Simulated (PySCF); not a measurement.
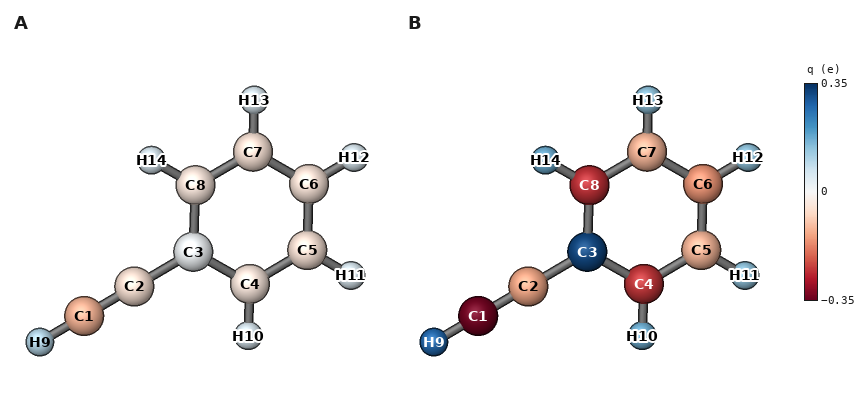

Atomic charges of one calculation by 2 schemes, on one colour scale. The computed structure is the end point of a PBE0-D3(BJ)/def2-SVP optimisation. No frequency run is at hand to confirm it as a minimum. Computed with PBE0/6-31G (PySCF 2.14.0).

The schemes are ESP-fitted, Hirshfeld. Which panel shows which?

A Hirshfeld, B ESP-fitted.

List the charges (e), one line for each set of equivalent atoms.

```tsv
atom	Hirshfeld	ESP-fitted
C1	−0.12	−0.34
C2	−0.05	−0.13
C3	0.01	0.32
C4, C8	−0.04	−0.25
C5, C7	−0.04	−0.12
C6	−0.04	−0.15
H9	0.10	0.28
H10, H14	0.05	0.17
H11, H13	0.05	0.14
H12	0.05	0.14
```

Timing: the PBE0/6-31G NMR shielding run behind this (14 atoms in its input) took 7.6 s on one thread (processor not recorded).
